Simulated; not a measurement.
# MoS2 (3R (MoS2) bulk type): testing the settings of Wannier runs

Which of these Wannier inputs for MoS2 (3R (MoS2) bulk type) end well? Each is run as it stands.

Program: an electronic-structure code. Level of theory: plane waves, PAW; the settings change from run to run, as each input shows. These are calculated values, not measurements.

2 further runs of the same task are left out: 2 that didn't finish. Runs told in other sessions of the task aren't counted.

### Step 1. The starting structure

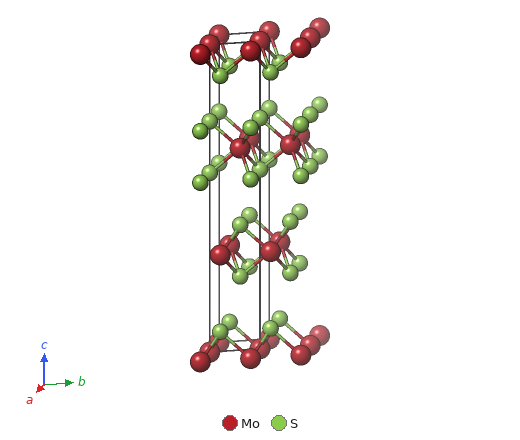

The starting structure, seen slightly off an axis (molybdenum red, sulfur green). 2×2×1 cells are drawn. Atoms on the faces are drawn again on the opposite ones. The cell drawn here is the conventional one.

Structure file:

```
Mo S
1.0
     1.58759    0.91660    6.19394
    -1.58759    0.91660    6.19394
     0.00000   -1.83319    6.19394
Mo S
1 2
Direct
  0.99999 0.99999 0.99999
  0.41700 0.41700 0.41700
  0.24968 0.24968 0.24968
```

The cell was relaxed beforehand with r2SCAN+rVV10; those runs aren't shown. No spin polarisation is used; should the compound be magnetic, its bands and low-energy spectrum would differ.

### Step 2. Try 1

File input.yaml:

```yaml
crystal:
  lattice:
    - [1.5875907347, 0.916595938, 6.1939395993]
    - [-1.5875907347, 0.916595938, 6.1939395993]
    - [0.0, -1.833191876, 6.1939395993]
  atoms:
    - { symbol: Mo, position: [-1.46007e-05, -1.46007e-05, -1.46007e-05] }
    - { symbol: S, position: [0.4170015121, 0.4170015121, 0.4170015121] }
    - { symbol: S, position: [0.2496797553, 0.2496797553, 0.2496797553] }
kpoints:
  mp_grid: { grid: [8, 8, 8] }
  band_path:
    path:
      - [[0.0, 0.0, 0.0], [-0.5, -0.5, -0.5], [-0.5, -0.1812659207009, -0.8187340792991]]
      - [[-0.1812659207009, 0.1812659207009, -0.5], [-8.394631067967e-17, -4.860681421896e-17, -0.5], [0.0, 0.0, 0.0], [-9.20871448626e-17, 0.3406329603504, -0.3406329603504]]
      - [[-0.3406329603504, -9.721362843792e-17, -0.6593670396496], [-0.5, 2.818804111987e-17, -0.5], [0.0, 0.0, 0.0]]
    npoints: 10
hamiltonian:
  xc: pbe
scf:
  occupations: { method: fixed }
  n_extra_bands: 6
output:
  forces: false
  stress: false
  eigenvalues: true
  wannier:
    kmesh: [6, 6, 6]
    projections: [{ species: Mo, l: f }]
    minimise: true
    write_hr: true
    conv_tol: 1.0e-08
    max_iter: 1000
```

The run is started by

```bash
$ dft run input.yaml --threads 4 --pin off --max-ram 3686MiB --backend cpu --events-out ev --progress --plain --runs-dir out
```

The program printed:

```text
Error: inconsistent input (output.wannier.projections): the file of Mo doesn't list 4f, and it can't be added: PBE doesn't bind the shell 4f of the free atom, whose level lies at +1.05 eV. Type an atom or ion with it (hamiltonian.pseudopotentials.projection_atoms), take another file or name another shell
```

Run time: 0.09 s. Hardware: 4 threads of Arm Neoverse V1, shared host; peak memory 0.078 GiB.

**Diagnosis.** The program refused the input. F orbitals are asked of an element that binds none here. Cure: project on valence shells.

### Step 3. Try 2

input.yaml, as its differences from that of step 2:

```diff
@@ -21,3 +21,3 @@
   occupations: { method: fixed }
-  n_extra_bands: 6
+  n_extra_bands: 12
 output:
@@ -28,3 +28,7 @@
     kmesh: [6, 6, 6]
-    projections: [{ species: Mo, l: f }]
+    projections:
+      - { species: S, l: s, shell: 3 }
+      - { species: S, l: p, shell: 3 }
+      - { species: Mo, l: s, shell: 5 }
+      - { species: Mo, l: p, shell: 5 }
     minimise: true
@@ -32,2 +36,7 @@
     conv_tol: 1.0e-08
-    max_iter: 1000
+    max_iter: 8
+    disentanglement: { window: [-15.22, 27.82], frozen_window: [2.78, 13.32] }
+  write_density: true
+  write_potential: true
+  elf: true
+  volumetric_format: npy
```

The run is started by

```bash
$ dft run input.yaml --threads 4 --pin off --max-ram 3686MiB --backend cpu --events-out ev --progress --plain --runs-dir out
```

The program printed:

```text
Warning: RAYON_NUM_THREADS=4 ignored (pool sized by the plan → 4); use --threads N
basis.fft_grid_basis auto: the FFT boxes are laid along the combinations [[1, -1, 0], [0, 1, 0], [0, -1, 1]] of the cell's own vectors, 3.175, 6.460 and 3.175 Å long. The dense box has 24×45×24 points. Along the cell's own vectors, as sized, it would have 45×45×45, 3.52 times as many. Of the 6 symmetry operations that the crystal satisfies within crystal.symmetry.tolerance (time reversal apart; of a slab, those that keep its plane) the dense box along the cell's own vectors carries 6, and the one as laid loses 4 of those. basis.fft_grid_basis: typed keeps the cell's own vectors: state it where this run's energies or levels are differenced outside the engine with another run's, or held beside a run that keeps those vectors. Those combinations have planes normal to reciprocal vector 3, as the cell's own vectors have. Each planar average written beside output.write_density, output.write_potential has a row for each plane of the box: 24. The volumetric files lie along those combinations, not along the cell's own vectors: a cube or XSF file states them, and fields.json those of NumPy files.
Mo: the file doesn't list 5p, so it is added from the neutral free atom; the dataset's partial waves leave at most 1.8e-3 of an orbital's norm unspanned inside its sphere
scf.n_extra_bands = 12 over 13 filled bands (N_el = 26.0): the run solves 25 bands
Engine: dft, aarch64-unknown-linux-gnu
Pseudopotentials: kind: paw
Pseudopotential: Mo, paw, valence charge 14, recommended cutoff 420 eV (normal), Mo.paw
Pseudopotential: S, paw, valence charge 6, recommended cutoff 420 eV (normal), S.paw
Functional definition: PBE
  parameter kappa = 0.804
  parameter beta = 0.06672455060314922
  exchange = pbe_x(kappa = kappa, mu = beta*pi^2/3)
  correlation = pbe_c(beta = beta)
Crystal: 3 atoms, lattice volume = 54.080 Å³
Basis set: ecut = 420 eV, 1035 PW (Γ), FFT grids on a1−a2, a2, −a2+a3
Bands: 25, of which v1, the nominal top of the filled ones, is band 13 counted from 1 (12 counted from 0)
Symmetry: 6 space group operations
Space group: R3m (ITA 160), of the structure as read, at distance tolerance 3.8e-5 Å
k-points: 65 of 512 (time reversal used)
Non-local potential: Mo, projectors of the file, l = 0: 3, l = 1: 2, l = 2: 2, l = 3: 1
Non-local potential: S, projectors of the file, l = 0: 2, l = 1: 2, l = 2: 2
PAW form: soft (Blöchl's): semilocal exchange-correlation on the pseudo side does not see the compensation charge
PAW one-centre angular grid: Mo, 590 points (default); XC on 64 Gauss nodes
PAW one-centre angular grid: S, 110 points (default); XC on 64 Gauss nodes
Initial density: superposition of atomic densities (neutral atoms: chi_scale 0, normalization atom), corrected by the library's trained network
Initial wavefunctions: pseudopotential atomic-orbital guess
Functional: x = pbe(κ = 0.804, μ = 0.2195149727645171), c = pbe(β = 0.06672455060314922)
SCF iter   1: F=—  HF=-6762.770303 eV  |F-HF|=—  |Δ(HF+E_count)|=         —  Δρ=5.41e-3  dr2=3.78e-3  ethr=1.77e-3  ⟨swp⟩=4.9  Hψ=6902  notcnv=0  defer=646
preconditioner: auto → none  [insulator: Δε(μ)=1.046 eV  Ē_g=13.239 eV  n_scr=16 (ndim 8)  ℏωp=21.4 eV  f_vac=0.018  ε∞_Penn≈3.6]
SCF iter   2: F=—  HF=-6762.774644 eV  |F-HF|=—  |Δ(HF+E_count)|=   4.34e-3  Δρ=2.89e-3  dr2=1.93e-3  ethr=1.45e-5  ⟨swp⟩=2.3  Hψ=2784  notcnv=0  defer=650
SCF iter   3: F=—  HF=-6762.777621 eV  |F-HF|=—  |Δ(HF+E_count)|=   2.98e-3  Δρ=2.59e-3  dr2=1.01e-2  ethr=7.41e-6  ⟨swp⟩=2.7  Hψ=2205  notcnv=0  defer=650  recentre
SCF iter   4: F=—  HF=-6762.776562 eV  |F-HF|=—  |Δ(HF+E_count)|=   1.06e-3  Δρ=3.13e-4  dr2=6.88e-5  ethr=7.41e-6  ⟨swp⟩=2.0  Hψ=1701  notcnv=0  defer=650
SCF iter   5: F=—  HF=-6762.776571 eV  |F-HF|=—  |Δ(HF+E_count)|=   9.73e-6  Δρ=1.30e-4  dr2=2.30e-5  ethr=2.65e-7  ⟨swp⟩=2.0  Hψ=1593  notcnv=0  defer=512
SCF iter   6: F=—  HF=-6762.776569 eV  |F-HF|=—  |Δ(HF+E_count)|=   2.20e-6  Δρ=5.36e-5  dr2=1.03e-6  ethr=8.86e-8  ⟨swp⟩=2.3  Hψ=1359  notcnv=0  defer=512
SCF iter   7: F=-6762.776570 eV  HF=-6762.776570 eV  |F-HF|=1.60e-7  |Δ(HF+E_count)|=   9.65e-7  Δρ=1.61e-5  dr2=6.48e-8  ethr=3.85e-10  ⟨swp⟩=8.7  Hψ=9323  notcnv=0
SCF 1 converged in 7 iterations: F = -6762.776570 eV  dr2 = 6.48e-8
NSCF: frozen V_eff on 73 k-points
NSCF: frozen V_eff on 34 k-points
the Wannier pass solved 34 of the 216 points of its mesh, and has the states at the others by symmetry: states obtained by the crystal's operations at points that were solved too leave a residual of 3.11e-13 eV (read by the count's bands and the next), within 5.56e-6 eV
NSCF: frozen V_eff on 34 k-points
the Wannier pass solved 34 of the 216 points of its mesh, and has the states at the others by symmetry: states obtained by the crystal's operations at points that were solved too leave a residual of 3.57e-13 eV (read by the count's bands and the next), within 5.56e-6 eV
SCF converged after 7 iterations
Free energy (F): -6762.776570 eV
Harris-Foulkes:  -6762.776570 eV  (|F-HF|=1.60e-7)
Internal energy: -6762.776570 eV  (E = F + TS)
E sigma→0 (E₀):  -6762.776570 eV
Fermi energy:    10.781111 eV
--- Per-component energies (eV) ---
  E_band       = -160.225072
  E_kinetic    = 656.276746
  E_local      = -1998.916787  (includes V_loc(G=0)·N_el)
  E_nonlocal   = 199.211496
  E_hartree    = 770.876090
  E_xc         = -378.629659
  E_vxc        = -405.177239  (∫ρ·V_xc dr)
  E_paw        = -4401.551608  (= ΣΔE_a)
  E_vpaw       = -153.367492  (= ΣTr[D̂ρ^β])
  E_aug_tail   = 0.000042  (compensation charges beyond the density's cutoff)
  E_ewald      = -1610.042890
  E_smearing   = -0.000000  (= −TS)
  E_closure    = 0.000000  (closes the sum)
  Σ components = -6762.776570   (vs F -6762.776570, Δ=0.00e0)
--- Band table (eV; the first three rows and the last of 65) ---
  k-point 0: bands = ["-50.7694", "-24.9160", "-24.7006", "-24.7006", "-4.1975", "-2.5461", "3.9235", "7.4317", "7.4317", "8.5323", "8.5323", "9.5337", "9.6534", "12.8063", "12.8063", "13.1829", "13.1829", "16.2385", "18.8395", "19.2204", "20.8703", "20.8703", "22.6204", "22.6204", "23.6618"]
  k-point 1: bands = ["-50.7637", "-24.9047", "-24.7581", "-24.7136", "-3.9631", "-2.4718", "4.1924", "6.9581", "7.6736", "7.8060", "8.1850", "9.5445", "9.7846", "12.5277", "12.7567", "12.9431", "13.1783", "17.2298", "19.2749", "19.7146", "20.6766", "21.4030", "21.5451", "22.6076", "23.2436"]
  k-point 2: bands = ["-50.7500", "-24.8947", "-24.8773", "-24.7450", "-3.3413", "-2.2755", "4.6818", "6.1576", "6.7022", "7.5318", "8.2855", "9.1452", "9.2997", "12.0178", "12.5380", "13.3462", "13.7826", "18.0898", "18.9827", "19.6178", "20.4491", "21.4383", "22.8529", "22.9536", "23.1353"]
  k-point 64: bands = ["-50.7694", "-24.9161", "-24.7006", "-24.7006", "-3.9584", "-2.9453", "4.8823", "7.3521", "7.4176", "7.4176", "8.5596", "8.5596", "10.7811", "12.8953", "12.8953", "13.0583", "13.0583", "16.3563", "19.2973", "20.6790", "20.6790", "20.7638", "22.2282", "23.0231", "23.0231"]
Error: a combination of the trial orbitals is all but absent from the optimal subspace at ik = 0: its weight there is 2.7e-15 of the largest combination's or less, which the computation cannot tell from zero, so that the projections give no starting gauge (the trial orbitals are those of output.wannier.projections, and ik = 0 is k-point 1 of the .win and .amn files); move output.wannier.disentanglement.frozen_window, whose bands are always kept in the subspace
```

It took 19 s on 4 threads of Arm Neoverse V1, shared host; peak memory 0.46 GiB.

**Diagnosis.** It ended in an error. Some combination of the trial orbitals has almost no weight, at one k point, in the states chosen from the window. Fix: choose trial orbitals that match the bands, or move the windows as the message advises.

### Step 4. Summary

| try | settings | ended | fault | time |
| --- | --- | --- | --- | --- |
| 1 | PBE, 7 functions, 6×6×6 | refused | f orbitals are asked of an element that binds none here | 0.09 s |
| 2 | PBE, 12 functions, 6×6×6, window -15.22 to 27.82 eV, frozen 2.78 to 13.32 eV | stopped by an error | some combination of the trial orbitals has almost no weight, at one k point, in the states chosen from the window | 19 s |

**Reading.** 1 refused, 1 stopped by an error. No run passed without a fault or warning, so no result is quoted.
